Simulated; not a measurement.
**Wannier-function calculation of WTe2**

The run: Wannier-function calculation of WTe2 (slab, 6 atoms in the cell). Method and program: DFT, PBE, plane waves, PAW.

The geometry comes from this level: r2scan-rvv10.

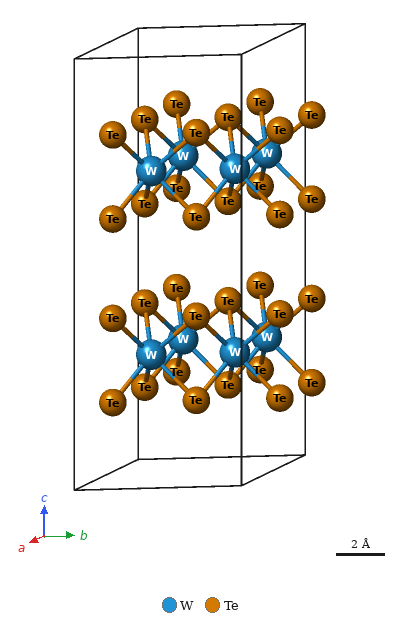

Fig. 1: The structure (ball-and-stick view of the 2 × 2 repeat of the cell, with the vacuum cut short, seen slightly off an axis; bonded neighbours outside the cell are drawn too).

**The input**
```yaml
crystal:
  lattice:
    - [3.5363345991, 0.0, 0.0]
    - [-1.7681672995, 3.0625555991, 0.0]
    - [0.0, 0.0, 45.8634115184]
  atoms:
    - { symbol: W, position: [0.3333333333, 0.6666666667, 0.2196247889] }
    - { symbol: Te, position: [0.6666666667, 0.3333333333, 0.2588855481] }
    - { symbol: Te, position: [0.6666666667, 0.3333333333, 0.180406657] }
    - { symbol: W, position: [0.3333333333, 0.6666666667, 0.3908836551] }
    - { symbol: Te, position: [0.6666666667, 0.3333333333, 0.430101787] }
    - { symbol: Te, position: [0.6666666667, 0.3333333333, 0.3516228959] }
  periodic: [true, true, false]
kpoints:
  mp_grid: { grid: [6, 6, 1] }
  band_path:
    path:
      - [0, 0, 0]
      - [0.5, 0, 0]
      - [0.3333333333333, 0.3333333333333, 0]
      - [0, 0, 0]
    npoints: 10
hamiltonian:
  xc: pbe
scf:
  occupations: { method: fixed }
  n_extra_bands: 6
output:
  forces: false
  stress: false
  eigenvalues: true
  wannier:
    kmesh: [6, 6, 1]
    projections: [{ species: Si, l: p }]
    minimise: true
    write_hr: true
    conv_tol: 1.0e-08
    max_iter: 1000
    disentanglement: { window: [-30.68, 12.39], frozen_window: [-12.68, -2.11] }
```

Machine: 4 threads of Arm Neoverse V1, 24 GiB of memory available, shared host.

Run as:
```bash
dft run input.yaml --threads 4 --pin off --max-ram 5529MiB --backend cpu --events-out ev --progress --plain --runs-dir out
```

**Output**
```
Error: inconsistent input (output.wannier.projections[].species, crystal.atoms): output.wannier: Si is not a species of this cell
```

**What the run reported**

```csv
quantity,value
outcome,refused by the program
```

**What went wrong**

Some settings of this run were drawn to be unusual or wrong. The program refused the input: “inconsistent input (output.wannier.projections[].species, crystal.atoms): output.wannier: Si is not a species of this cell”

Cost: the run behind this (6 atoms in its input) lasted 0.05 s of wall time on 4 threads of Arm Neoverse V1. The machine was shared, so the time is rough. The program was a development build.
